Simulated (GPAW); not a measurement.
# Sr₃SnO: crystal density minus free atoms

Sr₃SnO, cubic, space group Pm3̄m (No. 221), a = 5.181 Å. Plotted is the density by PBE in GPAW (a 550 eV cutoff and 5 × 5 × 5 k-points) minus the superposed densities of free spherical atoms, in a plane that holds the shortest Sr–O distance. The geometry is the one relaxed with PBE. Red marks more electrons than in the free atoms, blue fewer; grey discs hide the 0.65 Å about each nucleus in or near the plane.

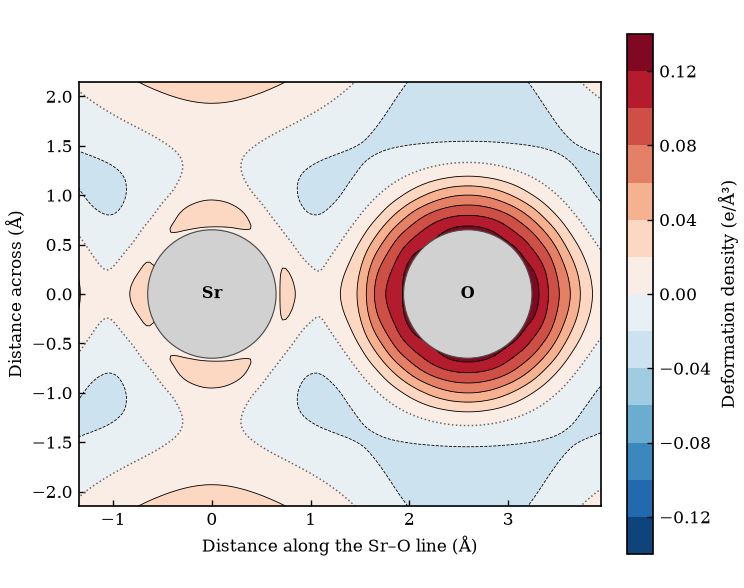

Sr and O are 2.59 Å apart. Halfway between them the deformation density is 0.022 e/Å³. With so little density gathered halfway the bonding is mostly ionic. Summed over the region nearest to each atom, the charges are O −0.45 e, Sn −0.41 e and Sr +0.28 e (positive: electrons lost). In the whole cell, more than half an ångström from the nuclei, the deformation density runs from −0.054 to 0.155 e/Å³.

Unless a measurement is named, the values are calculated.

Measured cost: 20 s on 4 MPI ranks of Arm Neoverse N1, shared host (GPAW, SCF and density, PBE, Sr3SnO, 5 atoms, k-mesh 5×5×5, cutoff 550 eV).
